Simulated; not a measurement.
# Quasiparticle gap of GaN (honeycomb monolayer)

Wanted: the gap of GaN (honeycomb monolayer) with a many-body correction, and the time that it takes.

Method: PBEsol, then G0W0 on it, plane waves, PAW.

## Step 1: The starting structure

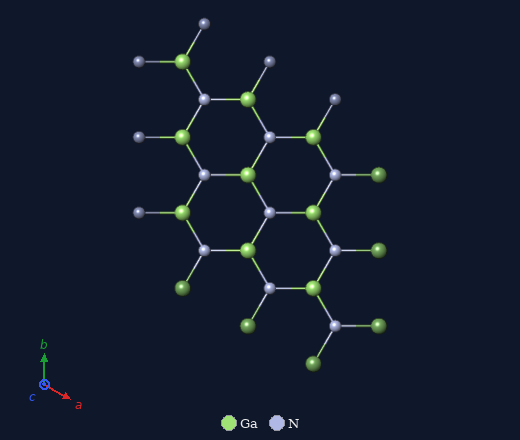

The cell as given, from above (gallium green, nitrogen light blue). 3×3×1 cells are drawn. Some periodic images of atoms are drawn too.

The cell holds 2 atoms: 1 Ga and 1 N. Its edges and angles: a = 3.179 Å, b = 3.179 Å, c = 23.200 Å, α = 90.0°, β = 90.0°, γ = 120.0°. Vacuum lies along c.

Structure file:

```cif
data_structure
_symmetry_space_group_name_H-M 'P 1'
_symmetry_Int_Tables_number 1
_cell_length_a 3.1788
_cell_length_b 3.1788
_cell_length_c 23.2000
_cell_angle_alpha 90.000
_cell_angle_beta 90.000
_cell_angle_gamma 120.000
_cell_volume 203.02
loop_
_atom_site_label
_atom_site_type_symbol
_atom_site_fract_x
_atom_site_fract_y
_atom_site_fract_z
_atom_site_occupancy
Ga1 Ga 0.33333 0.66667 0.50000 1
N2 N 0.66667 0.33333 0.50000 1
```

The structure was relaxed with PBEsol-D3(BJ). The runs that relaxed it are not among those shown. The Coulomb interaction is cut off across the vacuum.

The logs state that the PAW files were generated under PBE.

## Step 2: The PBEsol band structure

Levels along a band path and on the mesh show where this functional puts the band edges.

This step: DFT, PBEsol, plane waves, PAW; PAW set soft_1.

File input.yaml:

```yaml
crystal:
  lattice:
    - [3.1787519589, 0.0, 0.0]
    - [-1.5893759795, 2.7528799488, 0.0]
    - [0.0, 0.0, 23.2]
  atoms:
    - { symbol: Ga, position: [0.3333333333, 0.6666666667, 0.5] }
    - { symbol: "N", position: [0.6666666667, 0.3333333333, 0.5] }
  periodic: [true, true, false]
kpoints:
  mp_grid: { grid: [9, 9, 1] }
  band_path:
    path:
      - [0, 0, 0]
      - [0.5, 0, 0]
      - [0.3333333333333, 0.3333333333333, 0]
      - [0, 0, 0]
    npoints: 10
hamiltonian:
  xc: pbesol
  pseudopotentials: { kind: paw, paw: { folder: soft_1 }, xc_functional: pbe }
scf:
  occupations: { method: fermi_dirac, width: 0.02 }
  n_extra_bands: 4
output:
  eigenvalues: true
  write_density: true
  write_potential: true
  elf: true
  volumetric_format: npy
```

The run is started by

```console
dft run input.yaml --threads 8 --pin off --max-ram 17510MiB --backend cpu --events-out ev --progress --plain --runs-dir out
```

Numbers of over 12 decimals in the logs are rounded to 6 here.

The program printed:

```text
scf.n_extra_bands = 4 over 9 filled bands (N_el = 18.0): the run solves 13 bands
Engine: dft, aarch64-unknown-linux-gnu
Pseudopotentials: kind: paw
Pseudopotential: Ga, paw, valence charge 13, recommended cutoff 420 eV (normal), soft_1/Ga.paw
Pseudopotential: N, paw, valence charge 5, recommended cutoff 420 eV (normal), soft_1/N.paw
Functional definition: PBEsol
  exchange = pbesol_x
  correlation = pbesol_c
Crystal: 2 atoms, lattice volume = 203.017 Å³
Basis set: ecut = 420 eV, 3989 PW (Γ)
Bands: 13, of which v1, the nominal top of the filled ones, is band 9 counted from 1 (8 counted from 0)
Symmetry: 12 space group operations
Space group: P-6m2 (ITA 187), of the structure as read, at distance tolerance 5.9e-5 Å
k-points: 12 of 81 (time reversal used)
Non-local potential: Ga, projectors of the file, l = 0: 2, l = 1: 2, l = 2: 3, l = 3: 1
Non-local potential: N, projectors of the file, l = 0: 2, l = 1: 2, l = 2: 1
PAW form: soft (Blöchl's): semilocal exchange-correlation on the pseudo side does not see the compensation charge
PAW frozen core: Ga, regenerated for the run's functional, and the local potential with it (the file was generated under x = pbe(κ = 0.804, μ = 0.219515), c = pbe(β = 0.066725))
PAW frozen core: N, regenerated for the run's functional, and the local potential with it (the file was generated under x = pbe(κ = 0.804, μ = 0.219515), c = pbe(β = 0.066725))
PAW one-centre angular grid: Ga, 590 points (default); XC on 64 Gauss nodes
PAW one-centre angular grid: N, 110 points (default); XC on 64 Gauss nodes
Initial density: superposition of atomic densities (neutral atoms: chi_scale 0, normalization atom)
Initial wavefunctions: pseudopotential atomic-orbital guess
Functional: x = pbesol(κ = 0.804, μ = 0.123457), c = pbesol(β = 0.046)
SCF iter   1: F=—  HF=-4124.590751 eV  |F-HF|=—  |Δ(HF+E_count)|=         —  Δρ=5.95e-2  dr2=9.37e0  ethr=3.10e-3  ⟨swp⟩=8.6  Hψ=1300  notcnv=0
preconditioner: auto → none  [insulator: Δε(μ)=4.419 eV  Ē_g=17.059 eV  σ=0.020 eV  W_gap=1.00  n_scr=12 (ndim 8)  ℏωp=11.1 eV  f_vac=0.785  D(μ)=0.00/eV (n_scr^D=0)  ε∞_Penn≈1.4]
SCF iter   2: F=—  HF=-4122.863819 eV  |F-HF|=—  |Δ(HF+E_count)|=    1.73e0  Δρ=4.50e-2  dr2=3.49e0  ethr=3.10e-3  ⟨swp⟩=4.0  Hψ=525  notcnv=0
SCF iter   3: F=—  HF=-4121.976904 eV  |F-HF|=—  |Δ(HF+E_count)|=   8.87e-1  Δρ=9.50e-3  dr2=1.07e-1  ethr=3.10e-3  ⟨swp⟩=2.9  Hψ=455  notcnv=0
SCF iter   4: F=—  HF=-4121.974026 eV  |F-HF|=—  |Δ(HF+E_count)|=   2.88e-3  Δρ=3.47e-3  dr2=1.93e-2  ethr=5.95e-4  ⟨swp⟩=4.3  Hψ=398  notcnv=0
SCF iter   5: F=—  HF=-4121.962522 eV  |F-HF|=—  |Δ(HF+E_count)|=   1.15e-2  Δρ=1.14e-3  dr2=3.47e-3  ethr=1.07e-4  ⟨swp⟩=3.3  Hψ=427  notcnv=0
SCF iter   6: F=—  HF=-4121.961451 eV  |F-HF|=—  |Δ(HF+E_count)|=   1.07e-3  Δρ=4.47e-4  dr2=3.70e-4  ethr=1.93e-5  ⟨swp⟩=3.2  Hψ=274  notcnv=0
SCF iter   7: F=—  HF=-4121.961375 eV  |F-HF|=—  |Δ(HF+E_count)|=   7.60e-5  Δρ=7.99e-5  dr2=1.35e-5  ethr=2.06e-6  ⟨swp⟩=2.9  Hψ=331  notcnv=0
SCF iter   8: F=—  HF=-4121.961359 eV  |F-HF|=—  |Δ(HF+E_count)|=   1.57e-5  Δρ=1.28e-5  dr2=2.50e-7  ethr=7.50e-8  ⟨swp⟩=3.4  Hψ=341  notcnv=0
SCF iter   9: F=-4121.961359 eV  HF=-4121.961359 eV  |F-HF|=1.39e-8  |Δ(HF+E_count)|=   8.12e-8  Δρ=2.55e-6  dr2=9.81e-9  ethr=5.56e-10  ⟨swp⟩=6.7  Hψ=873  notcnv=0
SCF 1 converged in 9 iterations: F = -4121.961359 eV  dr2 = 9.81e-9
  greatest PAW one-centre occupation: 0.996 electrons in one spin orbital (limit 2), on the Ga atom at site 0 (counted from 0), in its partial waves of l = 2
NSCF: frozen V_eff on 31 k-points
WARN: The output density's exchange-correlation potential varies sharply where the density is thin. Do not read a vacuum level from v_tot or v_xc, or from such a field of the output density. On a cell that repeats whose density bears no net charge and no dipole along the vacuum's axis use v_es (v_loc + v_h of the components); under efield.dipole_correction with no amplitude use v_es + v_field, which holds any externa [...]
SCF converged after 9 iterations
Free energy (F): -4121.961359 eV
Harris-Foulkes:  -4121.961359 eV  (|F-HF|=1.39e-8)
Internal energy: -4121.961359 eV  (E = F + TS)
E sigma→0 (E₀):  -4121.961359 eV
Fermi energy:    -4.206346 eV
--- Per-component energies (eV) ---
  E_band       = -270.907151
  E_kinetic    = 238.879631
  E_local      = -19141.703546  (includes V_loc(G=0)·N_el)
  E_nonlocal   = -54.953807
  E_hartree    = 9624.014114
  E_xc         = -120.341810
  E_vxc        = -129.189359  (∫ρ·V_xc dr)
  E_paw        = -2077.967780  (= ΣΔE_a)
  E_vpaw       = -431.972039  (= ΣTr[D̂ρ^β])
  E_aug_tail   = 0.000615  (compensation charges beyond the density's cutoff)
  E_ewald      = 7409.220146
  E_core_change = 0.891078  (= ΣΔE_core)
  E_smearing   = -0.000000  (= −TS)
  E_closure    = -0.000000  (closes the sum)
  Σ components = -4121.961359   (vs F -4121.961359, Δ=0.00e0)
--- Band table (eV; the first three rows and the last of 12) ---
  k-point 0: bands = [... 5 lower, -17.7846, -8.0811, -5.6261, -5.6261, -3.0368, -0.4600 (-0.4647°), -0.0707, 0.6363]
  k-point 1: bands = [... 5 lower, -17.7211, -7.8796, -6.6348, -5.8847, -2.3399, -0.2922 (-0.2953°), 0.2345, 0.8314]
  k-point 2: bands = [... 5 lower, -17.5103, -8.4376, -7.3140, -6.4825, -1.3023, 0.0543 (0.0539°), 1.0131, 1.3815]
  k-point 11: bands = [... 5 lower, -16.1978, -11.0186, -9.7959, -5.3898, -0.2625, 2.2331, 3.5368, 4.0700]
  ° read free of the cell's end (the report's vacuum.weakly_bound_levels)
```

Elapsed: 1.5 s, on 8 threads of Arm Neoverse V1, shared host; peak memory 0.5 GiB.

The column dr2 measures how far the density is from self-consistency, as an energy; F and HF (Harris–Foulkes) agree once it is small.

Numbers from this step:

```yaml
filled_bands: 9
gap: 2.353 eV
valence_top_at: K
conduction_bottom_at: Γ
least_direct_gap: 2.589 eV
cell_height: 23.2 Å
thickness_between_outer_atoms: 0 Å
ionisation_potential_top_face: 5.390 eV
electron_affinity_top_face: 3.037 eV
```

Over mesh and path the gap is 2.353 eV, from k = (0.333, 0.333, 0.000) to k = Γ. The least direct gap found is 2.589 eV, at k = Γ. The program's warnings for this run: xc potential rough in thin density.

Electronic bands along the path, in eV, zero at the top of the highest nominally filled band:

```
point  band 6  band 7  band 8  band 9  band 10  band 11  band 12  band 13
    Γ  -12.39   -2.69   -0.24   -0.24     2.35     4.93     5.32     6.03
    M  -11.20   -6.20   -2.12   -0.36     4.80     5.39     8.42     9.46
    K  -10.81   -5.63   -4.41    0.00     5.13     7.62     8.93     9.46
    Γ  -12.39   -2.69   -0.24   -0.24     2.35     4.93     5.32     6.03
```

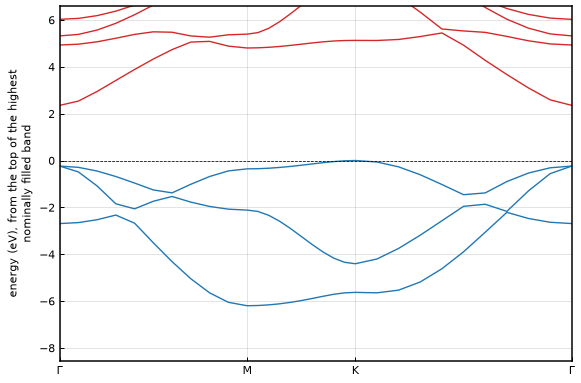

Electronic bands along the path; lines of filled and empty bands in two colours.

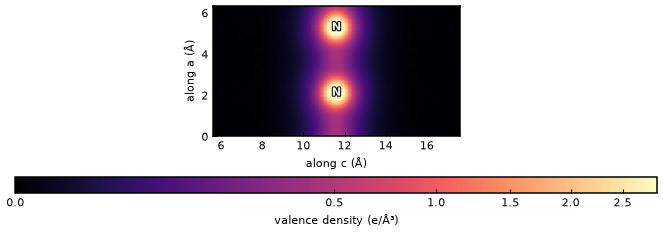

Valence density in the ca plane at fractional y = 0.333, with atoms of N within 0.2 Å of it. It is the smooth field of the valence electrons, not physical close to the nuclei. The colour scale is stretched toward low values. The far vacuum is left out of the map.

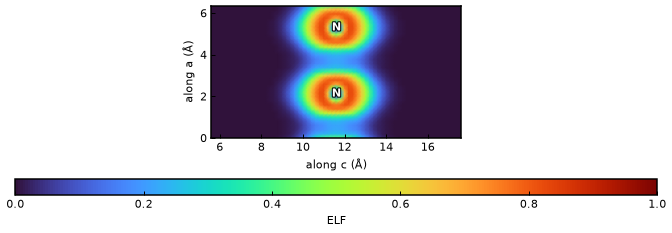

ELF in the ca plane at fractional y = 0.333, with atoms of N within 0.2 Å of it. It is the smooth field of the valence electrons, not physical close to the nuclei. The far vacuum is left out of the map.

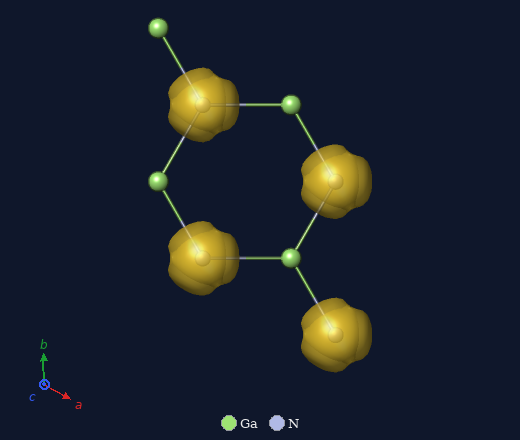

Surface of ELF = 0.76. 2×2×1 cells are drawn.

## Step 3: G0W0 on the 6×6×1 mesh

G0W0 replaces the xc potential by a self-energy built once from the orbitals of the start. Levels are corrected in the window of bands that the input names, at points of the mesh.

This step: G0W0 on PBEsol, plane waves, PAW; PAW set soft_1.

input.yaml, the sections that differ from step 2:

```yaml
kpoints:
  mp_grid: { grid: [6, 6, 1] }
scf:
  occupations: { method: fixed }
  convergence: { dr2_threshold: 1.0e-10 }
gw:
  n_empty_bands: 299
  ecut_chi: 75.0
  qp_bands: [v2, c2]
  qp_kpoints: band_edges
  screening: { model: contour_deformation }
# crystal, hamiltonian: as in step 2
# output: removed
```

The program printed:

```text
[...]
Crystal: 2 atoms, lattice volume = 203.017 Å³
Basis set: ecut = 420 eV, 3989 PW (Γ)
Bands: 13, of which v1, the nominal top of the filled ones, is band 9 counted from 1 (8 counted from 0)
Symmetry: 12 space group operations
[...]
k-points: 7 of 36 (time reversal used)
[...]
SCF iter   1: F=—  HF=-4124.590954 eV  |F-HF|=—  |Δ(HF+E_count)|=         —  Δρ=5.95e-2  dr2=9.38e0  ethr=3.10e-3  ⟨swp⟩=6.0  Hψ=536  notcnv=0  defer=14
[...]
SCF iter  10: F=-4121.957647 eV  HF=-4121.957647 eV  |F-HF|=2.91e-11  |Δ(HF+E_count)|=   1.41e-9  Δρ=1.69e-7  dr2=3.21e-11  ethr=1.00e-12  ⟨swp⟩=8.9  Hψ=640  notcnv=0
SCF 1 converged in 10 iterations: F = -4121.957647 eV  dr2 = 3.21e-11
[...]
NSCF: frozen V_eff on 7 k-points
G₀W₀ screening: q 1/7
[... further progress lines ...]
SCF converged after 10 iterations
Free energy (F): -4121.957647 eV
[...]
Internal energy: -4121.957647 eV  (E = F + TS)
E sigma→0 (E₀):  -4121.957647 eV
Fermi energy:    -5.385036 eV
[...]
--- Band table (eV; the first three rows and the last of 7) ---
  k-point 0: bands = [... 5 lower, -17.7820, -8.0776, -5.6200, -5.6200, -3.0337, -0.4586 (-0.4633°), -0.0697, 0.6370]
  k-point 1: bands = [... 5 lower, -17.6341, -7.6330, -7.5033, -6.1562, -1.8113, -0.1128 (-0.1144°), 0.5828, 1.0664]
  k-point 2: bands = [... 5 lower, -17.1105, -10.2004, -7.0843, -6.5206, -0.4265, -0.0044, 1.9031, 2.3285]
  k-point 6: bands = [... 5 lower, -16.1935, -11.0144, -9.7909, -5.3850, -0.2609, 2.2372, 3.5386, 4.0736]
  ° read free of the cell's end (the report's vacuum.weakly_bound_levels)
--- G₀W₀: contour deformation, 6 samples at zero and on the imaginary axis and 2 off it, 36 q-points, 299 empty bands' worth ---
  eigenvalues of the whole cell's RPA ε∞ on this k-mesh (on a slab, of 1 + 4πα/V) = 1.1002, 1.7944, 1.7944; static W/v taken at q = 0 is 0.714762
  bands read: the sum over 308 bands ends inside a degenerate multiplet in 1 slot, whose members it reads at an even weight; the widest, k=0: bands 308 to 309 (counted from 1) at 1/2 each
  gw.qp_kpoints: band_edges: 7 of 7 stored k-points solved, in 1 pass; an edge of the gap read off the rows below is read off those points alone
  `?` marks the rows in doubt; gw_qp.tsv's column doubts and the gw_qp event give each row's grounds
    ik  band        ε_KS         Σx   Σc(E_QP)       V_xc       Z   E_QP_lin       E_QP  E_QP is
     0     8     -5.6200   -24.7838     2.9362   -20.8781  0.7572    -6.6143    -6.5895  root
     0     9     -5.6200   -24.7838     2.9362   -20.8781  0.7572    -6.6143    -6.5895  root
     0    10     -3.0337    -8.5446    -2.8438   -12.4786  0.8072    -1.9146    -1.9435  root
     0    11     -0.4586    -2.1456    -1.3712    -3.9977  0.8749     0.0266     0.0224  root
     1     8     -7.5033   -23.5923     3.1317   -19.3905  0.7425    -8.6118    -8.5733  root
     1     9     -6.1562   -24.0448     3.0229   -20.0333  0.7535    -7.1721    -7.1448  root
     1    10     -1.8113    -7.9269    -2.7071   -11.6783  0.8049    -0.7388    -0.7669  root
     1    11     -0.1128    -3.1866    -1.7605    -5.6126  0.8492     0.5611     0.5527  root
     2     8     -7.0843   -22.8289     3.2021   -18.6270  0.7452    -8.1146    -8.0841  root
     2     9     -6.5206   -19.1927     3.0935   -14.9858  0.7341    -7.6772    -7.6340  root
     2    10     -0.4265    -7.7761    -3.2836   -12.2370  0.7953     0.7925     0.7509  root
     2    11     -0.0044    -6.0046    -3.0012   -10.0651  0.7935     1.0873     1.0550  root
     3     8     -7.5000   -22.2551     3.2809   -17.9802  0.7412    -8.5247    -8.4939  root
     3     9     -5.7414   -20.5409     3.0654   -16.4564  0.7378    -6.7924    -6.7605  root
     3    10     -0.5847    -5.3876    -3.2461    -9.6236  0.8024     0.4324     0.4051  root
     3    11      0.0079    -9.2371    -3.7019   -14.2705  0.7897     1.3960     1.3395  root
     4     8     -7.3399   -22.5149     3.1821   -18.3060  0.7433    -8.4011    -8.3667  root
     4     9     -6.8447   -18.7927     3.1476   -14.5032  0.7310    -8.0353    -7.9867  root
     4    10     -0.4638    -6.7552    -2.9077   -10.7048  0.8009     0.6094     0.5781  root
     4    11      0.1431    -5.5195    -2.7254    -9.2529  0.8007     1.1792     1.1510  root
     5     8     -8.4702   -21.4350     3.4152   -16.9813  0.7296    -9.5489    -9.5088  root
     5     9     -5.7938   -20.3422     3.0371   -16.2759  0.7382    -6.8558    -6.8230  root
     5    10     -0.2785    -5.7330    -3.3039   -10.0842  0.7946     0.8002     0.7687  root
     5    11      1.0178    -8.4638    -3.7140   -13.4760  0.7723     2.3785     2.3158  root
     6     8     -9.7909   -20.2172     3.7763   -15.3927  0.7035   -10.8893   -10.8391  root
     6     9     -5.3850   -21.1702     3.0440   -17.1578  0.7388    -6.3808    -6.3534  root
     6    10     -0.2609    -5.3374    -3.5377    -9.9259  0.7941     0.8222     0.7899  root
     6    11      2.2372    -9.4475    -4.4126   -15.3048  0.7358     3.7943     3.6818  root ?
```

The job ended after 35 s (8 threads; peak memory 2.9 GiB).

Numbers from this step:

```yaml
bands_summed: 308
plane_waves_in_the_screening_matrix: 297
q_points_in_the_mesh: 36
g0w0_gap_over_the_corrected_points: 4.410 eV
k_of_the_valence_top: 0.3333, 0.3333, 0
k_of_the_conduction_bottom: 0, 0, 0
starting_gap_on_the_mesh: 2.351 eV
z_at_the_valence_top: 0.7388
z_at_the_conduction_bottom: 0.8072
least_direct_g0w0_gap_over_the_corrected_points: 4.646 eV
```

Over all 7 irreducible mesh points the G0W0 gap is 4.410 eV, from k = (0.333, 0.333, 0.000) to k = Γ. The PBEsol gap of this run on the mesh is 2.351 eV. The two states that bound the G0W0 gap lie that far apart at the start, so the correction of the gap is 4.410 − 2.351 = +2.059 eV. The start of this run differs from the step before in mesh (9×9×1 and 6×6×1). The program marks 1 of the 28 corrected levels as in doubt (energies apart), neither edge state among them.

Labels follow the order of the start: v1 is the top filled band, c1 the lowest empty one; levels that stay degenerate share a row, the window can cut a multiplet, doubted levels are not marked in this list, bands outside the window were not corrected, and the list may be a part of the corrected levels. Levels before and after the correction, in eV, zero at the valence-band top of each column:

|  | conduction bottom | valence top |
| --- | --- | --- |
| Kohn-Sham | 2.35 | 0.00 |
| G0W0 | 4.41 | 0.00 |

```
                        level  occupation  energy (eV)
Kohn-Sham             Γ v2-v1           2       -0.235
Kohn-Sham                Γ c1           0        2.351
Kohn-Sham                Γ c2           0        4.926
Kohn-Sham  (0.333 0.333 0) v2           2       -4.406
Kohn-Sham  (0.333 0.333 0) v1           2        0.000
Kohn-Sham  (0.333 0.333 0) c1           0        5.124
Kohn-Sham  (0.333 0.333 0) c2           0        7.622
     G0W0             Γ v2-v1           2       -0.236
     G0W0                Γ c1           0        4.410
     G0W0                Γ c2           0        6.376
     G0W0  (0.333 0.333 0) v2           2       -4.486
     G0W0  (0.333 0.333 0) v1           2        0.000
     G0W0  (0.333 0.333 0) c1           0        7.143
     G0W0  (0.333 0.333 0) c2           0       10.035
```

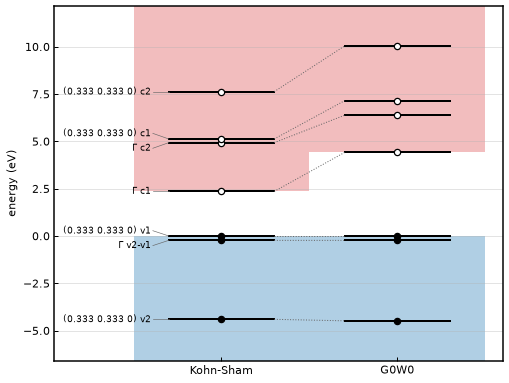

Levels before and after the correction. Shaded: valence and conduction bands. Filled marks are occupied levels, open marks empty ones.

The parts of the quasiparticle energy for the two states that bound the G0W0 gap, in eV on the run's own scale (QP = start + Σx + Σc − Vxc, with Σc at the quasiparticle energy):

```
             edge                      k  band   start       Σx      Σc      Vxc      Z      QP
      valence top  (0.333, 0.333, 0.000)     9  −5.385  −21.170   3.044  −17.158  0.739  −6.353
conduction bottom                      Γ    10  −3.034   −8.545  −2.844  −12.479  0.807  −1.944
```

[end of part 1 of 2]

[Paths, hosts, dates, memory and timing lines, banners, echoed tables and standing remarks are left out of the program output.]

[Logs are printed without paths, hosts, clocks, repeated set-up lines and the standing remarks that a program may print on its own settings, such as how far it seeks lower states.]

[Runs of the session that timed out or met a known fault of the program may be left out.]

[Cells called generated may have been cut or substituted from an entry of the Crystallography Open Database or the Materials Project.]

[Hosts, paths, dates, database ids (printed as entryN), source tags and the programs' standing remarks are cut or masked in the printed files.]
